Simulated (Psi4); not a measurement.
Energy and gradient calculation, with input and output: AlSi$_{2}$H$_{5}$O

- system: AlSi$_{2}$H$_{5}$O
- method: CAM-B3LYP/6-31G*, RKS (Psi4 1.11)

The geometry comes from this level: PBE0-D4/def2-TZVP.

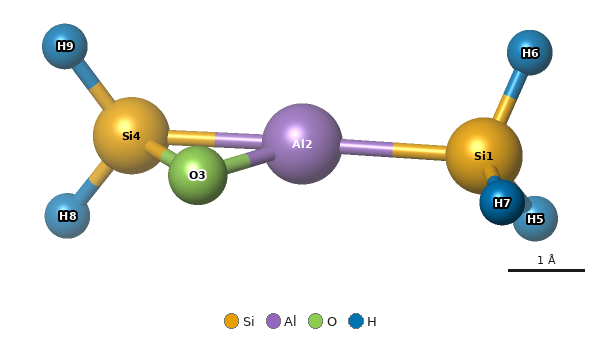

*The structure as given in the input (ball-and-stick view, seen at a tilt; atoms are numbered from 1 in the order of the input). Sticks mark near contacts.*

Bond lengths as drawn: Al–O 1.74 Å, Al–Si 2.28 to 2.45 Å, H–Si 1.49 Å and O–Si 1.69 Å.

The input (input.dat):
```
memory 2200 MB

molecule system {
  Si    -1.23380219     3.24484873    -2.52221746
  Al    -0.23602679    -0.28138022     0.30764741
  O      2.63182157    -1.82415263     0.82070806
  Si     0.90442292    -3.54833874     2.87408446
  H     -3.33309894     2.50709965    -4.24224618
  H     -2.07888771     5.45450549    -1.00023204
  H      0.99494080     3.99261336    -4.06328911
  H      0.76212655    -6.28825265     2.24310491
  H      1.75555557    -3.34481524     5.54993666
  units au
  symmetry c1
}

set {
  reference            rks
  puream               true
  e_convergence        1e-09
  d_convergence        1e-08
  scf_type             pk
  dft_radial_points    99
  dft_spherical_points 590
}

e_tot, wfn = gradient('cam-b3lyp/6-31G*', return_wfn=True)
```

Machine: 1 thread of AMD EPYC (Zen 3), 176 GiB of memory available, shared host.

Launch command:
```bash
psi4 input.dat output.dat -n 1
```

The program's output:
```
Psi4 1.11 release

gradient() will perform analytic gradient computation.

   => Loading Basis Set <=

    Name: 6-31G*
    Role: ORBITAL
    Keyword: BASIS

         ---------------------------------------------------------
                                   SCF
                              RKS Reference
                        1 Threads,   2098 MiB Core
         ---------------------------------------------------------

  ==> Geometry <==

    Molecular point group: c1
    Full point group: C1

    Geometry (in Bohr), charge = 0, multiplicity = 1:

       Center              X                  Y                   Z               Mass
    ------------   -----------------  -----------------  -----------------  -----------------
         SI          -1.470392398294     3.657668539372    -2.808335694179    27.976926534650
         AL          -0.472616998294     0.131439589372     0.021529175821    26.981538530000
         O            2.395231361706    -1.411332820628     0.534589825821    15.994914619570
         SI           0.667832711706    -3.135518930628     2.587966225821    27.976926534650
         H           -3.569689148294     2.919919459372    -4.528364414179     1.007825032230
         H           -2.315477918294     5.867325299372    -1.286350274179     1.007825032230
         H            0.758350591706     4.405433169372    -4.349407344179     1.007825032230
         H            0.525536341706    -5.875432840628     1.956986675821     1.007825032230
         H            1.518965361706    -2.931995430628     5.263818425821     1.007825032230

  Running in c1 symmetry.

  Rotational constants: A =      0.57060  B =      0.04358  C =      0.04166 [cm^-1]
  Rotational constants: A =  17106.28103  B =   1306.56226  C =   1248.86075 [MHz]
  Nuclear repulsion =  235.013439050145450

  Charge       = 0
  Multiplicity = 1
  Electrons    = 54
  Nalpha       = 27
  Nbeta        = 27

  ==> Algorithm <==

  SCF Algorithm Type is PK.
  DIIS enabled.
  MOM disabled.
  Fractional occupation disabled.
  Guess Type is SAD.
  Energy threshold   = 1.00e-09
  Density threshold  = 1.00e-08
  Integral threshold = 1.00e-12

  ==> Primary Basis <==

  Basis Set: 6-31G*
    Blend: 6-31G*
    Number of shells: 40
    Number of basis functions: 78
    Number of Cartesian functions: 82
    Spherical Harmonics?: true
    Max angular momentum: 2

  ==> DFT Potential <==

   => LibXC <=

    Version 7.1.2

   => Composite Functional: CAM-B3LYP <=

    CAM-B3LYP Hyb-GGA Exchange-Correlation Functional

    Deriv               =              1
    GGA                 =           TRUE
    Meta                =          FALSE

    Exchange Hybrid     =           TRUE
    MP2 Hybrid          =          FALSE

   => Exchange Functionals <=

    0.3500         Becke 88 [omega = 0.3300]
    0.4600   Short-range recipe for B88 functional - erf [omega = 0.3300]

   => Exact (HF) Exchange <=

    0.4600            HF,LR [omega = 0.3300]
    0.1900               HF

   => Correlation Functionals <=

    0.1900   Vosko, Wilk & Nusair (VWN5)
    0.8100   Lee, Yang & Parr

   => LibXC Density Thresholds  <==

    XC_HYB_GGA_XC_CAM_B3LYP:  1.00E-14

   => Molecular Quadrature <=

    Radial Scheme          =       TREUTLER
    Pruning Scheme         =           NONE
    Nuclear Scheme         =       TREUTLER

    Blocking Scheme        =         OCTREE
    BS radius alpha        =              1
    Pruning alpha          =              1
    Radial Points          =             99
    Spherical Points       =            590
    Total Points           =         499886
    Total Blocks           =           3589
    Max Points             =            256
    Max Functions          =             76
    Weights Tolerance      =       1.00E-15

  ==> Integral Setup <==

  Using in-core PK algorithm.
   Calculation information:
      Number of atoms:                   9
      Number of AO shells:              40
      Number of primitives:            116
      Number of atomic orbitals:        82
      Number of basis functions:        78

      Integral cutoff                 1.00e-12
      Number of threads:                 1

  Performing in-core PK
  Using 14243463 doubles for integral storage.
  We computed 272954 shell quartets total.
  Whereas there are 336610 unique shell quartets.

  Computing range-separated integrals for PK
  We computed 272954 wK shell quartets total.
  Whereas there are 336610 wK unique shell quartets.

  ==> DiskJK: Disk-Based J/K Matrices <==

    J tasked:                  Yes
    K tasked:                  Yes
    wK tasked:                 Yes
    Omega:               3.300E-01
    Memory [MiB]:              741
    Schwarz Cutoff:          1E-12

  Cached 100.0% of DFT collocation blocks in 0.812 [GiB].

  Minimum eigenvalue in the overlap matrix is 3.6163433319E-03.
  Reciprocal condition number of the overlap matrix is 8.1422658262E-04.
    Using symmetric orthogonalization.

  ==> Pre-Iterations <==

  SCF Guess: Superposition of Atomic Densities via on-the-fly atomic UHF (no occupation information).

   -------------------------
    Irrep   Nso     Nmo
   -------------------------
     A         78      78
   -------------------------
    Total      78      78
   -------------------------

  ==> Iterations <==

                        Total Energy        Delta E     RMS |[F,P]|

   @RKS iter SAD:  -898.76971804366406   -8.98770e+02   0.00000e+00
   @RKS iter   1:  -899.32858856864846   -5.58871e-01   9.63081e-03 ADIIS/DIIS
   @RKS iter   2:  -898.50865515712837    8.19933e-01   1.97078e-02 ADIIS/DIIS
   @RKS iter   3:  -899.58112818474183   -1.07247e+00   8.73075e-04 ADIIS/DIIS
   @RKS iter   4:  -899.58409820705197   -2.97002e-03   3.31234e-04 ADIIS/DIIS
   @RKS iter   5:  -899.58453186413624   -4.33657e-04   7.38065e-05 DIIS
   @RKS iter   6:  -899.58455620948905   -2.43454e-05   1.77208e-05 DIIS
   @RKS iter   7:  -899.58455814357785   -1.93409e-06   4.46734e-06 DIIS
   @RKS iter   8:  -899.58455835369500   -2.10117e-07   1.27284e-06 DIIS
   @RKS iter   9:  -899.58455836886822   -1.51732e-08   2.48506e-07 DIIS
   @RKS iter  10:  -899.58455836980329   -9.35074e-10   5.31256e-08 DIIS
   @RKS iter  11:  -899.58455836984103   -3.77440e-11   1.07868e-08 DIIS
   @RKS iter  12:  -899.58455836984058    4.54747e-13   2.42218e-09 DIIS
  Energy and wave function converged.

  ==> Post-Iterations <==

   Electrons on quadrature grid:
      Ntotal   =   54.0000005619 ; deviation = 5.619e-07

    Orbital Energies [Eh]
    ---------------------

    Doubly Occupied:

       1A    -66.202585     2A    -66.190952     3A    -56.125928
       4A    -19.190061     5A     -5.362389     6A     -5.358959
       7A     -4.225671     8A     -3.722235     9A     -3.720178
      10A     -3.719530    11A     -3.716747    12A     -3.716675
      13A     -3.716610    14A     -2.781420    15A     -2.776714
      16A     -2.775091    17A     -1.025942    18A     -0.627314
      19A     -0.581095    20A     -0.477910    21A     -0.438619
      22A     -0.436727    23A     -0.424641    24A     -0.424068
      25A     -0.366831    26A     -0.357595    27A     -0.265223

    Virtual:

      28A     -0.021121    29A     -0.013115    30A      0.026767
      31A      0.091319    32A      0.097649    33A      0.111562
      34A      0.121136    35A      0.151050    36A      0.164143
      37A      0.185581    38A      0.190795    39A      0.222054
      40A      0.239385    41A      0.246362    42A      0.275272
      43A      0.282302    44A      0.318682    45A      0.325988
      46A      0.372165    47A      0.397673    48A      0.429325
      49A      0.512260    50A      0.524241    51A      0.550290
      52A      0.550904    53A      0.629488    54A      0.666818
      55A      0.668124    56A      0.688217    57A      0.733427
      58A      0.734573    59A      0.751532    60A      0.798336
      61A      0.841708    62A      0.884225    63A      0.922953
      64A      1.028015    65A      1.076297    66A      1.125117
      67A      1.166990    68A      1.207399    69A      1.210189
      70A      1.220565    71A      1.276029    72A      1.277866
      73A      1.672078    74A      1.998971    75A      2.033636
      76A      2.046567    77A      2.517356    78A      2.652329

    Final Occupation by Irrep:
              A
    DOCC [    27 ]
    NA   [    27 ]
    NB   [    27 ]

  @RKS Final Energy:  -899.58455836984058

   => Energetics <=

    Nuclear Repulsion Energy =            235.0134390501454504
    One-Electron Energy =               -1714.7444517034732598
    Two-Electron Energy =                 633.7480474600002935
    DFT Exchange-Correlation Energy =     -53.6015931765131555
    Empirical Dispersion Energy =           0.0000000000000000
    VV10 Nonlocal Energy =                  0.0000000000000000
    Total Energy =                       -899.5845583698405790

Computation Completed

Properties will be evaluated at   0.000000,   0.000000,   0.000000 [a0]

Properties computed using the SCF density matrix

 Multipole Moments:

 ------------------------------------------------------------------------------------
     Multipole            Electronic (a.u.)      Nuclear  (a.u.)        Total (a.u.)
 ------------------------------------------------------------------------------------

 L = 1.  Multiply by 2.5417464519 to convert [e a0] to [Debye]
 Dipole X            :          0.6200604           -1.3003205           -0.6802600
 Dipole Y            :         -1.7259616            2.1133963            0.3874347
 Dipole Z            :          1.3289868           -1.4718916           -0.1429048
 Magnitude           :                                                    0.7957896

 ------------------------------------------------------------------------------------

	total time  =         17 seconds =       0.28 minutes

         ------------------------------------------------------------
                                   SCF GRAD
         ------------------------------------------------------------

  ==> Geometry <==

    Molecular point group: c1
    Full point group: C1

    Geometry (in Bohr), charge = 0, multiplicity = 1:

       Center              X                  Y                   Z               Mass
    ------------   -----------------  -----------------  -----------------  -----------------
         SI          -1.470392398294     3.657668539372    -2.808335694179    27.976926534650
         AL          -0.472616998294     0.131439589372     0.021529175821    26.981538530000
         O            2.395231361706    -1.411332820628     0.534589825821    15.994914619570
         SI           0.667832711706    -3.135518930628     2.587966225821    27.976926534650
         H           -3.569689148294     2.919919459372    -4.528364414179     1.007825032230
         H           -2.315477918294     5.867325299372    -1.286350274179     1.007825032230
         H            0.758350591706     4.405433169372    -4.349407344179     1.007825032230
         H            0.525536341706    -5.875432840628     1.956986675821     1.007825032230
         H            1.518965361706    -2.931995430628     5.263818425821     1.007825032230

  Nuclear repulsion =  235.013439050145450

  ==> Basis Set <==

  Basis Set: 6-31G*
    Blend: 6-31G*
    Number of shells: 40
    Number of basis functions: 78
    Number of Cartesian functions: 82
    Spherical Harmonics?: true
    Max angular momentum: 2

  ==> DirectJKGrad: Integral-Direct SCF Gradients <==

    Gradient:                    1
    J tasked:                  Yes
    K tasked:                  Yes
    wK tasked:                 Yes
    Omega:               3.300E-01
    Integrals threads:           1
    Schwarz Cutoff:          1E-12

  ==> DFT Potential <==

   => LibXC <=

    Version 7.1.2

   => Composite Functional: CAM-B3LYP <=

    CAM-B3LYP Hyb-GGA Exchange-Correlation Functional

    Deriv               =              1
    GGA                 =           TRUE
    Meta                =          FALSE

    Exchange Hybrid     =           TRUE
    MP2 Hybrid          =          FALSE

   => Exchange Functionals <=

    0.3500         Becke 88 [omega = 0.3300]
    0.4600   Short-range recipe for B88 functional - erf [omega = 0.3300]

   => Exact (HF) Exchange <=

    0.4600            HF,LR [omega = 0.3300]
    0.1900               HF

   => Correlation Functionals <=

    0.1900   Vosko, Wilk & Nusair (VWN5)
    0.8100   Lee, Yang & Parr

   => LibXC Density Thresholds  <==

    XC_HYB_GGA_XC_CAM_B3LYP:  1.00E-14

   => Molecular Quadrature <=

    Radial Scheme          =       TREUTLER
    Pruning Scheme         =           NONE
    Nuclear Scheme         =       TREUTLER

    Blocking Scheme        =         OCTREE
    BS radius alpha        =              1
    Pruning alpha          =              1
    Radial Points          =             99
    Spherical Points       =            590
    Total Points           =         499886
    Total Blocks           =           3589
    Max Points             =            256
    Max Functions          =             76
    Weights Tolerance      =       1.00E-15

  -Total Gradient:
     Atom            X                  Y                   Z
    ------   -----------------  -----------------  -----------------
       1        0.000339133650     0.000671303328    -0.000798902612
       2        0.002838998981    -0.002701909586     0.001572903571
       3       -0.006985050902    -0.002333806637     0.004177804661
       4        0.002892418732     0.004664194828    -0.005045923680
       5       -0.000693905962    -0.000670070836    -0.000232974771
       6       -0.000270156757     0.000402429635     0.000911994975
       7        0.000972886910     0.000140859581    -0.000487816667
       8        0.000245199539    -0.000639510932    -0.000701995826
       9        0.000641969971     0.000493076132     0.000585552781

	total time  =         10 seconds =       0.17 minutes

    Psi4 run time: 0:00:27.09
```

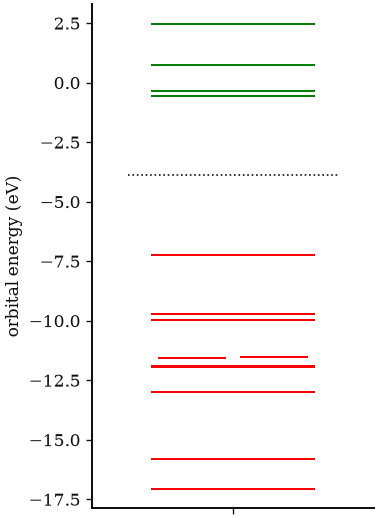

*Orbital energies near the frontier; the dotted line parts filled from empty levels, and levels within 0.02 eV of each other stand side by side.*

Highest filled −7.22 eV, lowest empty −0.57 eV, 6.65 eV apart.

Results in brief:

- outcome: converged
- total energy: −899.584558 hartree
- basis functions: 78
- largest force: 0.435 eV/Å
- HOMO: −7.22 eV
- LUMO: −0.57 eV
- dipole moment: 2.02 D
- wall time: 29 s
- peak memory: 1.2 GiB
